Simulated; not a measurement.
## Run report: Si2H4SO, molecular dynamics (part 1 of 3)

The run: molecular dynamics of Si2H4SO. Method and program: RKS PBE0-D4/6-31G.

It belongs to a series of runs on one base structure; here: dynamics from the start. Figures and captions count atoms from 1; the log counts them from 0 in places.

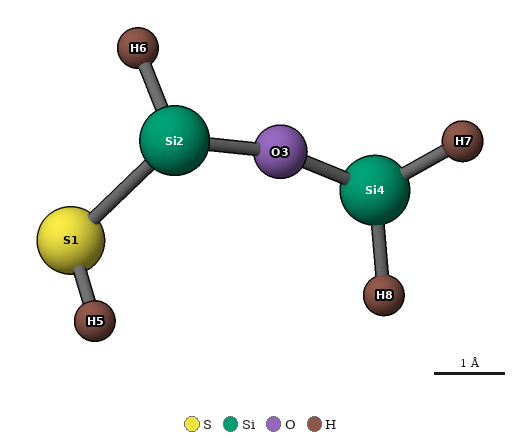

Figure 1. The starting structure (ball-and-stick view, seen at a tilt; atoms are numbered from 1 in the order of the input).

**The input**
```yaml
crystal:
  periodic: [false, false, false]
  atoms:
    - { symbol: S, position_ang: [-2.188337, 1.372865, -0.376562] }
    - { symbol: Si, position_ang: [-0.295388, 1.234308, 0.861163] }
    - { symbol: O, position_ang: [0.727433, 0.027508, 0.157172] }
    - { symbol: Si, position_ang: [1.355728, -1.326681, -0.586161] }
    - { symbol: H, position_ang: [-2.893712, 0.329506, 0.17472] }
    - { symbol: H, position_ang: [0.391221, 2.52515, 0.445503] }
    - { symbol: H, position_ang: [2.638623, -1.781579, 0.058105] }
    - { symbol: H, position_ang: [0.356532, -2.438177, -0.78984] }
basis:
  gaussian: { orbitals: "6-31G" }
hamiltonian:
  xc: pbe0
  dispersion: d4
md:
  timestep: 0.5
  n_steps: 166
  ensemble: nve
  temperature: 1000.0
  initial_velocities: maxwell_boltzmann
  seed: 606612
scf:
  lower_state_search: "off"
```

Launched with:
```bash
dft run input.yaml --threads 1 --pin off --max-ram 2048MiB --backend cpu --events-out ev --progress --plain --runs-dir out
```

**What the program printed**
```
Engine: dft, x86_64-unknown-linux-gnu
Functional definition: PBE0
  parameter a = 0.25
  parameter kappa = 0.804
  parameter beta = 0.06672455060314922
  exchange = (1 - a)*pbe_x(kappa = kappa, mu = beta*pi^2/3) + a*exact_x
  correlation = pbe_c(beta = beta)
these checks for a lower state are left out or cut short: stability, starts, cluster_reference, orbital_swaps, neighbouring_geometries, increment
671 factors; integrals over basis functions are off by at most 1.8e-4 eV
mean field evaluation 1: about -28678.2526 eV, gradient 5.1e1 eV
mean field evaluation 2: about -28647.3325 eV, gradient 1.2e2 eV
mean field evaluation 4: about -28683.1141 eV, gradient 1.7e1 eV
mean field evaluation 8: about -28684.9295 eV, gradient 6.1e-1 eV
mean field evaluation 16: about -28684.9905 eV, gradient 1.2e-4 eV
mean field -28684.99048980 eV, -1054.1539571153 hartree, gradient 1.0e-6 eV, S^2 0.000000; 0 other end points of the search recorded, 0 dependent functions left out
the calculation of the forces begins
reference -28684.99051913 eV, -1054.1539581932 hartree; 28, 28 occupied and 28, 28 virtual orbitals, 671 factors
md step     0: t =     0.00 fs  T =  1000.0 K  F+E_penalty+E_count = -28685.17785674 eV  E_kin = 0.775560 eV  conserved = -28684.40229674 eV  (17 SCF iters)
these checks for a lower state are left out or cut short: stability, starts, cluster_reference, orbital_swaps, neighbouring_geometries, increment
671 factors; integrals over basis functions are off by at most 1.8e-4 eV
mean field -28684.98306130 eV, -1054.1536841229 hartree, gradient 3.1e-6 eV, S^2 0.000000; 0 other end points of the search recorded, 0 dependent functions left out
the calculation of the forces begins
reference -28684.98309062 eV, -1054.1536852004 hartree; 28, 28 occupied and 28, 28 virtual orbitals, 671 factors
md step     1: t =     0.50 fs  T =   990.6 K  F+E_penalty+E_count = -28685.17053238 eV  E_kin = 0.768280 eV  conserved = -28684.40225217 eV  (22 SCF iters, 3 dispersion substeps)
[... from here on the SCF iterations and repeated set-up lines of each step are left out, up to the last step ...]
md step     2: t =     1.00 fs  T =   963.9 K  F+E_penalty+E_count = -28685.14965663 eV  E_kin = 0.747569 eV  conserved = -28684.40208732 eV  (22 SCF iters, 3 dispersion substeps)
md step     3: t =     1.50 fs  T =   923.3 K  F+E_penalty+E_count = -28685.11787011 eV  E_kin = 0.716043 eV  conserved = -28684.40182748 eV  (22 SCF iters, 3 dispersion substeps)
md step     4: t =     2.00 fs  T =   873.9 K  F+E_penalty+E_count = -28685.07926109 eV  E_kin = 0.677733 eV  conserved = -28684.40152814 eV  (22 SCF iters, 3 dispersion substeps)
md step     5: t =     2.50 fs  T =   821.7 K  F+E_penalty+E_count = -28685.03850777 eV  E_kin = 0.637248 eV  conserved = -28684.40125985 eV  (16 SCF iters, 3 dispersion substeps)
md step     6: t =     3.00 fs  T =   772.0 K  F+E_penalty+E_count = -28684.99980124 eV  E_kin = 0.598716 eV  conserved = -28684.40108479 eV  (16 SCF iters, 3 dispersion substeps)
md step     7: t =     3.50 fs  T =   728.3 K  F+E_penalty+E_count = -28684.96589648 eV  E_kin = 0.564862 eV  conserved = -28684.40103424 eV  (16 SCF iters, 3 dispersion substeps)
md step     8: t =     4.00 fs  T =   691.8 K  F+E_penalty+E_count = -28684.93763031 eV  E_kin = 0.536533 eV  conserved = -28684.40109751 eV  (16 SCF iters, 3 dispersion substeps)
md step     9: t =     4.50 fs  T =   661.2 K  F+E_penalty+E_count = -28684.91406459 eV  E_kin = 0.512832 eV  conserved = -28684.40123297 eV  (16 SCF iters, 3 dispersion substeps)
md step    10: t =     5.00 fs  T =   634.0 K  F+E_penalty+E_count = -28684.89312742 eV  E_kin = 0.491743 eV  conserved = -28684.40138396 eV  (16 SCF iters, 3 dispersion substeps)
md step    11: t =     5.50 fs  T =   607.3 K  F+E_penalty+E_count = -28684.87246646 eV  E_kin = 0.470964 eV  conserved = -28684.40150264 eV  (22 SCF iters, 3 dispersion substeps)
md step    12: t =     6.00 fs  T =   578.5 K  F+E_penalty+E_count = -28684.85018855 eV  E_kin = 0.448626 eV  conserved = -28684.40156241 eV  (22 SCF iters, 3 dispersion substeps)
md step    13: t =     6.50 fs  T =   546.4 K  F+E_penalty+E_count = -28684.82529531 eV  E_kin = 0.423737 eV  conserved = -28684.40155784 eV  (22 SCF iters, 3 dispersion substeps)
md step    14: t =     7.00 fs  T =   511.0 K  F+E_penalty+E_count = -28684.79778700 eV  E_kin = 0.396287 eV  conserved = -28684.40150038 eV  (23 SCF iters, 3 dispersion substeps)
md step    15: t =     7.50 fs  T =   473.3 K  F+E_penalty+E_count = -28684.76850724 eV  E_kin = 0.367098 eV  conserved = -28684.40140904 eV  (23 SCF iters, 3 dispersion substeps)
md step    16: t =     8.00 fs  T =   435.2 K  F+E_penalty+E_count = -28684.73885324 eV  E_kin = 0.337549 eV  conserved = -28684.40130459 eV  (16 SCF iters, 3 dispersion substeps)
md step    17: t =     8.50 fs  T =   398.7 K  F+E_penalty+E_count = -28684.71045554 eV  E_kin = 0.309251 eV  conserved = -28684.40120495 eV  (16 SCF iters, 3 dispersion substeps)
md step    18: t =     9.00 fs  T =   365.9 K  F+E_penalty+E_count = -28684.68489936 eV  E_kin = 0.283778 eV  conserved = -28684.40112130 eV  (16 SCF iters, 3 dispersion substeps)
md step    19: t =     9.50 fs  T =   338.4 K  F+E_penalty+E_count = -28684.66352945 eV  E_kin = 0.262468 eV  conserved = -28684.40106129 eV  (16 SCF iters, 3 dispersion substeps)
md step    20: t =    10.00 fs  T =   317.6 K  F+E_penalty+E_count = -28684.64733207 eV  E_kin = 0.246305 eV  conserved = -28684.40102693 eV  (16 SCF iters, 3 dispersion substeps)
md step    21: t =    10.50 fs  T =   304.1 K  F+E_penalty+E_count = -28684.63689068 eV  E_kin = 0.235873 eV  conserved = -28684.40101784 eV  (16 SCF iters, 3 dispersion substeps)
md step    22: t =    11.00 fs  T =   298.3 K  F+E_penalty+E_count = -28684.63238449 eV  E_kin = 0.231352 eV  conserved = -28684.40103210 eV  (17 SCF iters, 3 dispersion substeps)
md step    23: t =    11.50 fs  T =   299.8 K  F+E_penalty+E_count = -28684.63361246 eV  E_kin = 0.232544 eV  conserved = -28684.40106813 eV  (17 SCF iters, 3 dispersion substeps)
md step    24: t =    12.00 fs  T =   308.0 K  F+E_penalty+E_count = -28684.64002749 eV  E_kin = 0.238905 eV  conserved = -28684.40112224 eV  (16 SCF iters, 3 dispersion substeps)
md step    25: t =    12.50 fs  T =   321.8 K  F+E_penalty+E_count = -28684.65079491 eV  E_kin = 0.249606 eV  conserved = -28684.40118919 eV  (17 SCF iters, 3 dispersion substeps)
md step    26: t =    13.00 fs  T =   339.9 K  F+E_penalty+E_count = -28684.66488720 eV  E_kin = 0.263628 eV  conserved = -28684.40125915 eV  (17 SCF iters, 3 dispersion substeps)
md step    27: t =    13.50 fs  T =   360.9 K  F+E_penalty+E_count = -28684.68123489 eV  E_kin = 0.279914 eV  conserved = -28684.40132040 eV  (17 SCF iters, 3 dispersion substeps)
md step    28: t =    14.00 fs  T =   383.6 K  F+E_penalty+E_count = -28684.69890622 eV  E_kin = 0.297543 eV  conserved = -28684.40136366 eV  (17 SCF iters, 3 dispersion substeps)
md step    29: t =    14.50 fs  T =   407.3 K  F+E_penalty+E_count = -28684.71724485 eV  E_kin = 0.315857 eV  conserved = -28684.40138806 eV  (17 SCF iters, 3 dispersion substeps)
md step    30: t =    15.00 fs  T =   431.3 K  F+E_penalty+E_count = -28684.73587133 eV  E_kin = 0.334466 eV  conserved = -28684.40140564 eV  (16 SCF iters, 3 dispersion substeps)
md step    31: t =    15.50 fs  T =   455.2 K  F+E_penalty+E_count = -28684.75449628 eV  E_kin = 0.353059 eV  conserved = -28684.40143707 eV  (16 SCF iters, 3 dispersion substeps)
md step    32: t =    16.00 fs  T =   478.5 K  F+E_penalty+E_count = -28684.77261632 eV  E_kin = 0.371118 eV  conserved = -28684.40149869 eV  (16 SCF iters, 3 dispersion substeps)
md step    33: t =    16.50 fs  T =   499.9 K  F+E_penalty+E_count = -28684.78928136 eV  E_kin = 0.387693 eV  conserved = -28684.40158872 eV  (22 SCF iters, 3 dispersion substeps)
md step    34: t =    17.00 fs  T =   517.6 K  F+E_penalty+E_count = -28684.80312910 eV  E_kin = 0.401446 eV  conserved = -28684.40168344 eV  (22 SCF iters, 3 dispersion substeps)
md step    35: t =    17.50 fs  T =   529.9 K  F+E_penalty+E_count = -28684.81273990 eV  E_kin = 0.410992 eV  conserved = -28684.40174817 eV  (22 SCF iters, 3 dispersion substeps)
md step    36: t =    18.00 fs  T =   535.6 K  F+E_penalty+E_count = -28684.81715897 eV  E_kin = 0.415405 eV  conserved = -28684.40175393 eV  (23 SCF iters, 3 dispersion substeps)
md step    37: t =    18.50 fs  T =   534.6 K  F+E_penalty+E_count = -28684.81632645 eV  E_kin = 0.414635 eV  conserved = -28684.40169172 eV  (23 SCF iters, 3 dispersion substeps)
md step    38: t =    19.00 fs  T =   528.2 K  F+E_penalty+E_count = -28684.81120636 eV  E_kin = 0.409628 eV  conserved = -28684.40157839 eV  (23 SCF iters, 3 dispersion substeps)
md step    39: t =    19.50 fs  T =   518.5 K  F+E_penalty+E_count = -28684.80355927 eV  E_kin = 0.402116 eV  conserved = -28684.40144317 eV  (23 SCF iters, 3 dispersion substeps)
md step    40: t =    20.00 fs  T =   508.2 K  F+E_penalty+E_count = -28684.79549420 eV  E_kin = 0.394176 eV  conserved = -28684.40131801 eV  (23 SCF iters, 3 dispersion substeps)
md step    41: t =    20.50 fs  T =   500.0 K  F+E_penalty+E_count = -28684.78897881 eV  E_kin = 0.387752 eV  conserved = -28684.40122698 eV  (16 SCF iters, 3 dispersion substeps)
md step    42: t =    21.00 fs  T =   495.5 K  F+E_penalty+E_count = -28684.78547100 eV  E_kin = 0.384291 eV  conserved = -28684.40117976 eV  (16 SCF iters, 3 dispersion substeps)
md step    43: t =    21.50 fs  T =   495.9 K  F+E_penalty+E_count = -28684.78574978 eV  E_kin = 0.384575 eV  conserved = -28684.40117451 eV  (16 SCF iters, 3 dispersion substeps)
md step    44: t =    22.00 fs  T =   501.2 K  F+E_penalty+E_count = -28684.78992340 eV  E_kin = 0.388720 eV  conserved = -28684.40120333 eV  (17 SCF iters, 3 dispersion substeps)
md step    45: t =    22.50 fs  T =   511.0 K  F+E_penalty+E_count = -28684.79754209 eV  E_kin = 0.396285 eV  conserved = -28684.40125698 eV  (16 SCF iters, 3 dispersion substeps)
md step    46: t =    23.00 fs  T =   524.0 K  F+E_penalty+E_count = -28684.80773686 eV  E_kin = 0.406409 eV  conserved = -28684.40132835 eV  (16 SCF iters, 3 dispersion substeps)
md step    47: t =    23.50 fs  T =   538.9 K  F+E_penalty+E_count = -28684.81933147 eV  E_kin = 0.417918 eV  conserved = -28684.40141345 eV  (16 SCF iters, 3 dispersion substeps)
md step    48: t =    24.00 fs  T =   553.7 K  F+E_penalty+E_count = -28684.83091514 eV  E_kin = 0.429405 eV  conserved = -28684.40150966 eV  (16 SCF iters, 3 dispersion substeps)
md step    49: t =    24.50 fs  T =   566.4 K  F+E_penalty+E_count = -28684.84090076 eV  E_kin = 0.439288 eV  conserved = -28684.40161232 eV  (16 SCF iters, 3 dispersion substeps)
md step    50: t =    25.00 fs  T =   574.9 K  F+E_penalty+E_count = -28684.84761372 eV  E_kin = 0.445902 eV  conserved = -28684.40171196 eV  (24 SCF iters, 3 dispersion substeps)
md step    51: t =    25.50 fs  T =   577.2 K  F+E_penalty+E_count = -28684.84945429 eV  E_kin = 0.447662 eV  conserved = -28684.40179278 eV  (24 SCF iters, 3 dispersion substeps)
md step    52: t =    26.00 fs  T =   571.6 K  F+E_penalty+E_count = -28684.84515506 eV  E_kin = 0.443322 eV  conserved = -28684.40183338 eV  (24 SCF iters, 3 dispersion substeps)
md step    53: t =    26.50 fs  T =   557.4 K  F+E_penalty+E_count = -28684.83411507 eV  E_kin = 0.432303 eV  conserved = -28684.40181219 eV  (24 SCF iters, 3 dispersion substeps)
md step    54: t =    27.00 fs  T =   535.1 K  F+E_penalty+E_count = -28684.81673041 eV  E_kin = 0.415016 eV  conserved = -28684.40171483 eV  (24 SCF iters, 3 dispersion substeps)
md step    55: t =    27.50 fs  T =   506.8 K  F+E_penalty+E_count = -28684.79459297 eV  E_kin = 0.393048 eV  conserved = -28684.40154466 eV  (24 SCF iters, 3 dispersion substeps)
md step    56: t =    28.00 fs  T =   475.9 K  F+E_penalty+E_count = -28684.77040596 eV  E_kin = 0.369075 eV  conserved = -28684.40133077 eV  (16 SCF iters, 3 dispersion substeps)
md step    57: t =    28.50 fs  T =   446.6 K  F+E_penalty+E_count = -28684.74751937 eV  E_kin = 0.346395 eV  conserved = -28684.40112434 eV  (16 SCF iters, 3 dispersion substeps)
md step    58: t =    29.00 fs  T =   423.1 K  F+E_penalty+E_count = -28684.72913707 eV  E_kin = 0.328153 eV  conserved = -28684.40098361 eV  (16 SCF iters, 3 dispersion substeps)
md step    59: t =    29.50 fs  T =   408.1 K  F+E_penalty+E_count = -28684.71742437 eV  E_kin = 0.316472 eV  conserved = -28684.40095271 eV  (16 SCF iters, 3 dispersion substeps)
md step    60: t =    30.00 fs  T =   402.0 K  F+E_penalty+E_count = -28684.71284615 eV  E_kin = 0.311805 eV  conserved = -28684.40104138 eV  (16 SCF iters, 3 dispersion substeps)
md step    61: t =    30.50 fs  T =   403.3 K  F+E_penalty+E_count = -28684.71401645 eV  E_kin = 0.312794 eV  conserved = -28684.40122228 eV  (15 SCF iters, 3 dispersion substeps)
md step    62: t =    31.00 fs  T =   408.3 K  F+E_penalty+E_count = -28684.71811629 eV  E_kin = 0.316675 eV  conserved = -28684.40144130 eV  (15 SCF iters, 3 dispersion substeps)
md step    63: t =    31.50 fs  T =   412.7 K  F+E_penalty+E_count = -28684.72171368 eV  E_kin = 0.320075 eV  conserved = -28684.40163909 eV  (15 SCF iters, 3 dispersion substeps)
md step    64: t =    32.00 fs  T =   412.5 K  F+E_penalty+E_count = -28684.72168404 eV  E_kin = 0.319916 eV  conserved = -28684.40176831 eV  (23 SCF iters, 3 dispersion substeps)
md step    65: t =    32.50 fs  T =   405.1 K  F+E_penalty+E_count = -28684.71596173 eV  E_kin = 0.314160 eV  conserved = -28684.40180152 eV  (23 SCF iters, 3 dispersion substeps)
md step    66: t =    33.00 fs  T =   389.7 K  F+E_penalty+E_count = -28684.70397337 eV  E_kin = 0.302238 eV  conserved = -28684.40173533 eV  (23 SCF iters, 3 dispersion substeps)
md step    67: t =    33.50 fs  T =   367.6 K  F+E_penalty+E_count = -28684.68670728 eV  E_kin = 0.285121 eV  conserved = -28684.40158596 eV  (15 SCF iters, 3 dispersion substeps)
md step    68: t =    34.00 fs  T =   341.8 K  F+E_penalty+E_count = -28684.66646391 eV  E_kin = 0.265079 eV  conserved = -28684.40138465 eV  (15 SCF iters, 3 dispersion substeps)
md step    69: t =    34.50 fs  T =   316.1 K  F+E_penalty+E_count = -28684.64636384 eV  E_kin = 0.245191 eV  conserved = -28684.40117271 eV  (15 SCF iters, 3 dispersion substeps)
md step    70: t =    35.00 fs  T =   294.9 K  F+E_penalty+E_count = -28684.62971074 eV  E_kin = 0.228720 eV  conserved = -28684.40099077 eV  (16 SCF iters, 3 dispersion substeps)
md step    71: t =    35.50 fs  T =   281.7 K  F+E_penalty+E_count = -28684.61934411 eV  E_kin = 0.218472 eV  conserved = -28684.40087257 eV  (16 SCF iters, 3 dispersion substeps)
md step    72: t =    36.00 fs  T =   278.9 K  F+E_penalty+E_count = -28684.61710657 eV  E_kin = 0.216269 eV  conserved = -28684.40083798 eV  (16 SCF iters, 3 dispersion substeps)
md step    73: t =    36.50 fs  T =   287.1 K  F+E_penalty+E_count = -28684.62353679 eV  E_kin = 0.222649 eV  conserved = -28684.40088781 eV  (16 SCF iters, 3 dispersion substeps)
md step    74: t =    37.00 fs  T =   305.4 K  F+E_penalty+E_count = -28684.63784473 eV  E_kin = 0.236839 eV  conserved = -28684.40100605 eV  (16 SCF iters, 3 dispersion substeps)
md step    75: t =    37.50 fs  T =   331.3 K  F+E_penalty+E_count = -28684.65814601 eV  E_kin = 0.256978 eV  conserved = -28684.40116756 eV  (16 SCF iters, 3 dispersion substeps)
md step    76: t =    38.00 fs  T =   361.7 K  F+E_penalty+E_count = -28684.68186746 eV  E_kin = 0.280526 eV  conserved = -28684.40134168 eV  (16 SCF iters, 3 dispersion substeps)
md step    77: t =    38.50 fs  T =   392.9 K  F+E_penalty+E_count = -28684.70623116 eV  E_kin = 0.304733 eV  conserved = -28684.40149816 eV  (16 SCF iters, 3 dispersion substeps)
md step    78: t =    39.00 fs  T =   421.8 K  F+E_penalty+E_count = -28684.72872856 eV  E_kin = 0.327116 eV  conserved = -28684.40161207 eV  (16 SCF iters, 3 dispersion substeps)
md step    79: t =    39.50 fs  T =   445.9 K  F+E_penalty+E_count = -28684.74752395 eV  E_kin = 0.345859 eV  conserved = -28684.40166487 eV  (23 SCF iters, 3 dispersion substeps)
md step    80: t =    40.00 fs  T =   464.3 K  F+E_penalty+E_count = -28684.76174969 eV  E_kin = 0.360102 eV  conserved = -28684.40164774 eV  (23 SCF iters, 3 dispersion substeps)
md step    81: t =    40.50 fs  T =   477.2 K  F+E_penalty+E_count = -28684.77164026 eV  E_kin = 0.370075 eV  conserved = -28684.40156511 eV  (23 SCF iters, 3 dispersion substeps)
md step    82: t =    41.00 fs  T =   486.1 K  F+E_penalty+E_count = -28684.77844498 eV  E_kin = 0.377006 eV  conserved = -28684.40143941 eV  (16 SCF iters, 3 dispersion substeps)
md step    83: t =    41.50 fs  T =   493.5 K  F+E_penalty+E_count = -28684.78407150 eV  E_kin = 0.382763 eV  conserved = -28684.40130809 eV  (16 SCF iters, 3 dispersion substeps)
md step    84: t =    42.00 fs  T =   501.9 K  F+E_penalty+E_count = -28684.79050127 eV  E_kin = 0.389285 eV  conserved = -28684.40121578 eV  (15 SCF iters, 3 dispersion substeps)
md step    85: t =    42.50 fs  T =   513.1 K  F+E_penalty+E_count = -28684.79912349 eV  E_kin = 0.397930 eV  conserved = -28684.40119381 eV  (15 SCF iters, 3 dispersion substeps)
md step    86: t =    43.00 fs  T =   527.4 K  F+E_penalty+E_count = -28684.81024766 eV  E_kin = 0.408998 eV  conserved = -28684.40124981 eV  (16 SCF iters, 3 dispersion substeps)
md step    87: t =    43.50 fs  T =   543.6 K  F+E_penalty+E_count = -28684.82299281 eV  E_kin = 0.421631 eV  conserved = -28684.40136143 eV  (16 SCF iters, 3 dispersion substeps)
md step    88: t =    44.00 fs  T =   559.8 K  F+E_penalty+E_count = -28684.83561374 eV  E_kin = 0.434124 eV  conserved = -28684.40148938 eV  (16 SCF iters, 3 dispersion substeps)
md step    89: t =    44.50 fs  T =   573.1 K  F+E_penalty+E_count = -28684.84609717 eV  E_kin = 0.444504 eV  conserved = -28684.40159357 eV  (16 SCF iters, 3 dispersion substeps)
```

Cost: the PBE0-D4/6-31G dynamics run behind this (8 atoms in its input) took 3.2 min of wall time on one thread of Intel Xeon 6975P-C (Granite Rapids). The host was shared with other jobs. The program was a development build.
